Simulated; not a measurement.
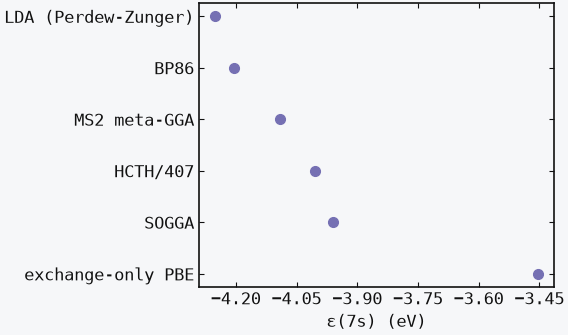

A free Fm atom in the configuration [Rn] 5f12 7s2. All runs are scalar-relativistic and spherical, computed with the in-house radial solver. The plot shows the eigenvalue (eV) of the 7s orbital by 6 methods.

> How much do the methods differ, and in which order?

The deepest is LDA (Perdew-Zunger) (−4.25) and the shallowest exchange-only PBE (−3.45), a spread of 0.797 eV. In order (eV): LDA (Perdew-Zunger) (−4.25), BP86 (−4.21), MS2 meta-GGA (−4.09), HCTH/407 (−4.00), SOGGA (−3.96), exchange-only PBE (−3.45).

Cost: 6 timed runs behind this took 0.17 to 0.2 s of wall time each (median 0.18 s), on one thread (processor not recorded).
